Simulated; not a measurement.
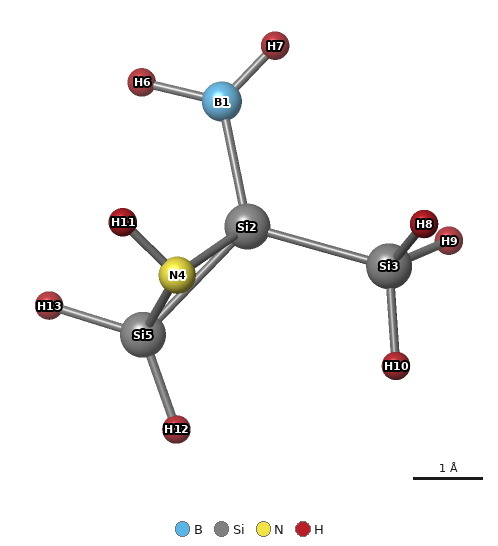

Fig. 1: The starting structure (ball-and-stick view, seen at a tilt; atoms are numbered from 1 in the order of the input). Bond lengths as drawn: B–H 1.14 to 1.26 Å, B–Si 1.92 Å, H–N 1.13 Å, H–Si 1.44 to 1.53 Å, N–Si 1.75 to 1.78 Å and Si–Si 2.20 to 2.22 Å.

BSi₃NH₈: geometry relaxation (part 1 of 2)

The run: geometry relaxation of BSi₃NH₈. Method and program: RKS LDA/def2-SVP.

It belongs to a series of runs on one base structure; here: end point A relaxed. Figures and captions count atoms from 1; the log counts them from 0 in places.

The input
```yaml
crystal:
  periodic: [false, false, false]
  atoms:
    - { symbol: B, position_ang: [-1.6422, -0.5817, 1.2494] }
    - { symbol: Si, position_ang: [-0.1185, -0.0272, 0.2261] }
    - { symbol: Si, position_ang: [1.7006, -1.2715, 0.2837] }
    - { symbol: "N", position_ang: [-0.4667, 0.35, -1.4827] }
    - { symbol: Si, position_ang: [-0.0382, 1.9216, -0.8307] }
    - { symbol: H, position_ang: [-2.6264, 0.1987, 1.2731] }
    - { symbol: H, position_ang: [-1.6871, -1.5674, 1.8135] }
    - { symbol: H, position_ang: [1.4857, -2.5814, -0.2773] }
    - { symbol: H, position_ang: [2.1749, -1.4017, 1.7358] }
    - { symbol: H, position_ang: [2.7932, -0.6168, -0.4628] }
    - { symbol: H, position_ang: [-1.5932, 0.3591, -1.5207] }
    - { symbol: H, position_ang: [1.2873, 2.3402, -1.3326] }
    - { symbol: H, position_ang: [-1.2491, 2.8435, -0.6598] }
basis:
  gaussian: { orbitals: def2-SVP }
hamiltonian:
  xc: lda
relax:
  f_tol: 0.02
  max_steps: 50
```

Launch command:
```bash
dft run input.yaml --threads 2 --pin off --max-ram 3072MiB --backend cpu --events-out ev --progress --plain --runs-dir out
```

Log
```
The last accepted step is kept in [file] (removed where the run ends without a failure and the disk answers)
Engine: dft, aarch64-unknown-linux-gnu
Functional definition: SPW92
  exchange = slater_x
  correlation = pw_c
1378 factors; their error is unknown
mean field evaluation 1: about -25792.0466 eV, gradient 6.3e1 eV
mean field evaluation 2: about -25727.1470 eV, gradient 1.4e2 eV
mean field evaluation 4: about -25798.3321 eV, gradient 2.9e1 eV
mean field evaluation 8: about -25801.8592 eV, gradient 4.3e-1 eV
mean field evaluation 16: about -25801.7505 eV, gradient 2.5e-4 eV
mean field -25801.75047061 eV, -948.1968407404 hartree, gradient 2.0e-5 eV, S^2 0.000000; 0 other end points of the search recorded, 0 dependent functions left out
the calculation of the forces begins
reference -25801.75051230 eV, -948.1968422724 hartree; 31, 31 occupied and 91, 91 virtual orbitals, 1378 factors
relax step   1: F+E_penalty+E_count = -25801.75047061 eV  Δ(F+E_penalty+E_count) = +0.000e0 eV  max|allowed force component| = 3.774e0 eV/Å  Δτ_max = 0.0000 Å  (29 SCF iters, accepted)
these checks for a lower state are left out or cut short: starts, cluster_reference, orbital_swaps, neighbouring_geometries, increment
1378 factors; their error is unknown
mean field -25802.39262587 eV, -948.2204395109 hartree, gradient 1.0e-5 eV, S^2 0.000000; 0 other end points of the search recorded, 0 dependent functions left out
[... from here on the field's lines of each further geometry are left out, up to the last ...]
relax step   2: F+E_penalty+E_count = -25802.39262587 eV  Δ(F+E_penalty+E_count) = -6.422e-1 eV  max|allowed force component| = 1.465e0 eV/Å  Δτ_max = 0.1946 Å  (31 SCF iters, accepted)
relax step   3: F+E_penalty+E_count = -25802.54728702 eV  Δ(F+E_penalty+E_count) = -1.547e-1 eV  max|allowed force component| = 4.909e-1 eV/Å  Δτ_max = 0.1951 Å  (31 SCF iters, accepted)
relax step   4: F+E_penalty+E_count = -25802.63295149 eV  Δ(F+E_penalty+E_count) = -8.566e-2 eV  max|allowed force component| = 3.792e-1 eV/Å  Δτ_max = 0.2000 Å  (29 SCF iters, accepted)
relax step   5: F+E_penalty+E_count = -25802.66580634 eV  Δ(F+E_penalty+E_count) = -3.285e-2 eV  max|allowed force component| = 8.568e-1 eV/Å  Δτ_max = 0.1925 Å  (30 SCF iters, accepted)
relax step   6: F+E_penalty+E_count = -25802.75767165 eV  Δ(F+E_penalty+E_count) = -9.187e-2 eV  max|allowed force component| = 2.914e-1 eV/Å  Δτ_max = 0.2000 Å  (30 SCF iters, accepted)
relax step   7: F+E_penalty+E_count = -25802.81134276 eV  Δ(F+E_penalty+E_count) = -5.367e-2 eV  max|allowed force component| = 1.912e-1 eV/Å  Δτ_max = 0.2000 Å  (30 SCF iters, accepted)
relax step   8: F+E_penalty+E_count = -25802.87280756 eV  Δ(F+E_penalty+E_count) = -6.146e-2 eV  max|allowed force component| = 5.127e-1 eV/Å  Δτ_max = 0.1962 Å  (30 SCF iters, accepted)
relax step   9: F+E_penalty+E_count = -25802.97537522 eV  Δ(F+E_penalty+E_count) = -1.026e-1 eV  max|allowed force component| = 6.677e-1 eV/Å  Δτ_max = 0.1951 Å  (30 SCF iters, accepted)
relax step  10: F+E_penalty+E_count = -25803.13864690 eV  Δ(F+E_penalty+E_count) = -1.633e-1 eV  max|allowed force component| = 6.009e-1 eV/Å  Δτ_max = 0.1956 Å  (30 SCF iters, accepted)
relax step  11: F+E_penalty+E_count = -25803.31668715 eV  Δ(F+E_penalty+E_count) = -1.780e-1 eV  max|allowed force component| = 3.808e-1 eV/Å  Δτ_max = 0.1968 Å  (31 SCF iters, accepted)
relax step  12: F+E_penalty+E_count = -25803.46329258 eV  Δ(F+E_penalty+E_count) = -1.466e-1 eV  max|allowed force component| = 5.216e-1 eV/Å  Δτ_max = 0.1951 Å  (31 SCF iters, accepted)
relax step  13: F+E_penalty+E_count = -25803.57837348 eV  Δ(F+E_penalty+E_count) = -1.151e-1 eV  max|allowed force component| = 1.067e0 eV/Å  Δτ_max = 0.1937 Å  (30 SCF iters, accepted)
relax step  14: F+E_penalty+E_count = -25803.68294379 eV  Δ(F+E_penalty+E_count) = -1.046e-1 eV  max|allowed force component| = 1.417e0 eV/Å  Δτ_max = 0.1931 Å  (29 SCF iters, accepted)
relax step  15: F+E_penalty+E_count = -25803.77943759 eV  Δ(F+E_penalty+E_count) = -9.649e-2 eV  max|allowed force component| = 1.465e0 eV/Å  Δτ_max = 0.1922 Å  (29 SCF iters, accepted)
relax step  16: F+E_penalty+E_count = -25803.87336723 eV  Δ(F+E_penalty+E_count) = -9.393e-2 eV  max|allowed force component| = 1.143e0 eV/Å  Δτ_max = 0.2000 Å  (28 SCF iters, accepted)
relax step  17: F+E_penalty+E_count = -25803.96485987 eV  Δ(F+E_penalty+E_count) = -9.149e-2 eV  max|allowed force component| = 3.232e-1 eV/Å  Δτ_max = 0.1954 Å  (30 SCF iters, accepted)
relax step  18: F+E_penalty+E_count = -25804.02363258 eV  Δ(F+E_penalty+E_count) = -5.877e-2 eV  max|allowed force component| = 3.083e-1 eV/Å  Δτ_max = 0.1990 Å  (29 SCF iters, accepted)
relax step  19: F+E_penalty+E_count = -25804.06289174 eV  Δ(F+E_penalty+E_count) = -3.926e-2 eV  max|allowed force component| = 3.004e-1 eV/Å  Δτ_max = 0.1978 Å  (29 SCF iters, accepted)
relax step  20: F+E_penalty+E_count = -25804.08497626 eV  Δ(F+E_penalty+E_count) = -2.208e-2 eV  max|allowed force component| = 2.633e-1 eV/Å  Δτ_max = 0.1941 Å  (29 SCF iters, accepted)
relax step  21: F+E_penalty+E_count = -25804.11150434 eV  Δ(F+E_penalty+E_count) = -2.653e-2 eV  max|allowed force component| = 2.892e-1 eV/Å  Δτ_max = 0.2000 Å  (29 SCF iters, accepted)
relax step  22: F+E_penalty+E_count = -25804.12258811 eV  Δ(F+E_penalty+E_count) = -1.108e-2 eV  max|allowed force component| = 1.183e-1 eV/Å  Δτ_max = 0.1074 Å  (28 SCF iters, accepted)
relax step  23: F+E_penalty+E_count = -25804.12581416 eV  Δ(F+E_penalty+E_count) = -3.226e-3 eV  max|allowed force component| = 6.348e-2 eV/Å  Δτ_max = 0.0382 Å  (29 SCF iters, accepted)
relax step  24: F+E_penalty+E_count = -25804.12781815 eV  Δ(F+E_penalty+E_count) = -2.004e-3 eV  max|allowed force component| = 3.579e-2 eV/Å  Δτ_max = 0.0392 Å  (29 SCF iters, accepted)
relax step  25: F+E_penalty+E_count = -25804.12835520 eV  Δ(F+E_penalty+E_count) = -5.370e-4 eV  max|allowed force component| = 1.644e-2 eV/Å  Δτ_max = 0.0336 Å  (29 SCF iters, accepted)
relax step  26: F+E_penalty+E_count = -25804.12859474 eV  Δ(F+E_penalty+E_count) = -2.395e-4 eV  max|allowed force component| = 1.284e-2 eV/Å  Δτ_max = 0.0287 Å  (29 SCF iters, accepted)
relax step  27: F+E_penalty+E_count = -25804.12884536 eV  Δ(F+E_penalty+E_count) = -2.506e-4 eV  max|allowed force component| = 1.257e-2 eV/Å  Δτ_max = 0.0306 Å  (29 SCF iters, accepted)
relax step  28: F+E_penalty+E_count = -25804.12921735 eV  Δ(F+E_penalty+E_count) = -3.720e-4 eV  max|allowed force component| = 4.323e-2 eV/Å  Δτ_max = 0.0675 Å  (28 SCF iters, accepted)
relax step  29: F+E_penalty+E_count = -25804.12951089 eV  Δ(F+E_penalty+E_count) = -2.935e-4 eV  max|allowed force component| = 5.253e-2 eV/Å  Δτ_max = 0.0261 Å  (29 SCF iters, accepted)
relax step  30: F+E_penalty+E_count = -25804.13002636 eV  Δ(F+E_penalty+E_count) = -5.155e-4 eV  max|allowed force component| = 4.557e-2 eV/Å  Δτ_max = 0.0465 Å  (29 SCF iters, accepted)
relax step  31: F+E_penalty+E_count = -25804.13034281 eV  Δ(F+E_penalty+E_count) = -3.165e-4 eV  max|allowed force component| = 4.994e-2 eV/Å  Δτ_max = 0.0431 Å  (28 SCF iters, accepted)
relax step  32: F+E_penalty+E_count = -25804.13076268 eV  Δ(F+E_penalty+E_count) = -4.199e-4 eV  max|allowed force component| = 4.014e-2 eV/Å  Δτ_max = 0.0230 Å  (29 SCF iters, accepted)
relax step  33: F+E_penalty+E_count = -25804.13120857 eV  Δ(F+E_penalty+E_count) = -4.459e-4 eV  max|allowed force component| = 3.154e-2 eV/Å  Δτ_max = 0.0451 Å  (28 SCF iters, accepted)
relax step  34: F+E_penalty+E_count = -25804.13151424 eV  Δ(F+E_penalty+E_count) = -3.057e-4 eV  max|allowed force component| = 4.044e-2 eV/Å  Δτ_max = 0.0617 Å  (28 SCF iters, accepted)
relax step  35: F+E_penalty+E_count = -25804.13163505 eV  Δ(F+E_penalty+E_count) = -1.208e-4 eV  max|allowed force component| = 4.923e-2 eV/Å  Δτ_max = 0.0500 Å  (28 SCF iters, accepted)
relax step  36: F+E_penalty+E_count = -25804.13181505 eV  Δ(F+E_penalty+E_count) = -1.800e-4 eV  max|allowed force component| = 3.024e-2 eV/Å  Δτ_max = 0.0074 Å  (22 SCF iters, accepted)
the calculation of the forces begins
reference -25804.13199811 eV, -948.2843602618 hartree; 31, 31 occupied and 91, 91 virtual orbitals, 1378 factors
relax step  37: F+E_penalty+E_count = -25804.13195497 eV  Δ(F+E_penalty+E_count) = -1.399e-4 eV  max|allowed force component| = 1.308e-2 eV/Å  Δτ_max = 0.0160 Å  (29 SCF iters, accepted)
1378 factors; their error is unknown
mean field evaluation 288: about -25804.1320 eV, gradient 4.6e-4 eV
```

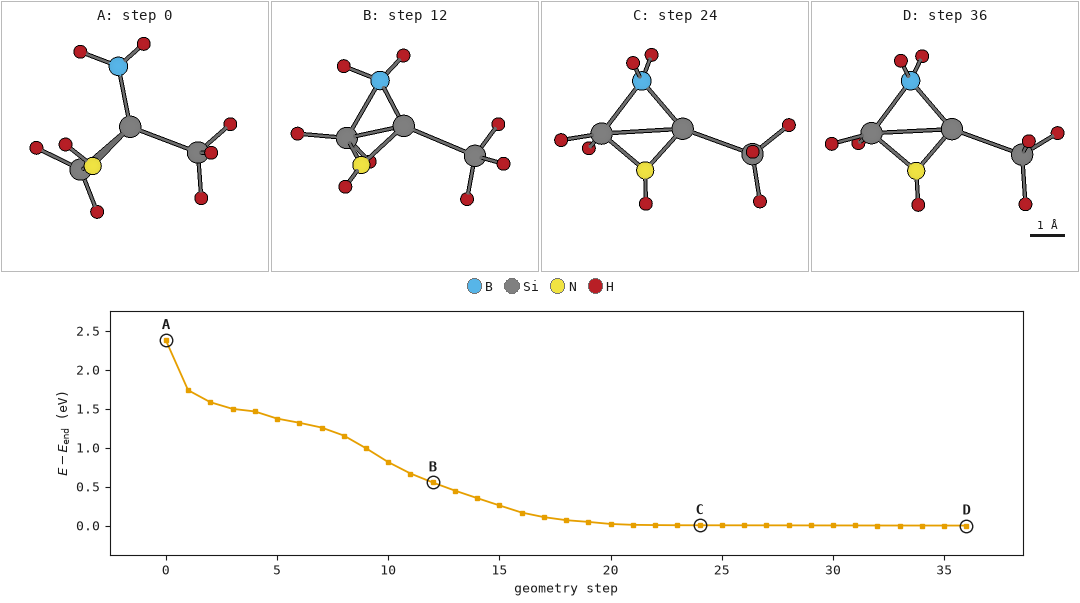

Fig. 2: Frames of the relaxation (ball-and-stick view, seen at a tilt) above the curves, on which the letters mark them (the first geometry is step 0 here and step 1 in the log).

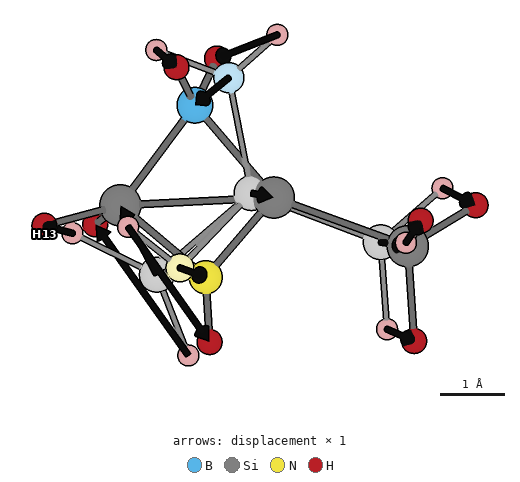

Fig. 3: Start (faint) and end (solid) with the displacements as black arrows, at true length (ball-and-stick view, seen at a tilt). The two geometries are laid on each other by the best rigid fit. Over 36 geometry steps the energy falls by 2.381 eV. The largest force component goes from 3.8 to 0.013 eV/Å. H12 moves most after the best rigid fit: 2.60 Å. By element the largest moves are H 2.60 Å, Si 1.29 Å, N 1.00 Å, B 0.97 Å. Among the contacts that change: B1–Si5 3.629 → 2.021 Å, Si2–Si5 2.218 → 2.565 Å, Si2–Si3 2.205 → 2.365 Å, N4–H11 1.127 → 1.028 Å. New bonds form: B1–Si5 (3.63 → 2.02 Å). Among the angles that change: B1–Si2–Si5 122.5° → 50.9°, Si3–Si2–Si5 118.6° → 158.2°, B1–Si2–Si3 118.6° → 150.8°. (Atoms are counted from 1 in the order of the input.)

Time and hardware: the LDA/def2-SVP relaxation behind this (13 atoms in its input) took 1.8 min of wall time on 2 threads of Arm Neoverse N1. The host was shared, and the program was a development build.
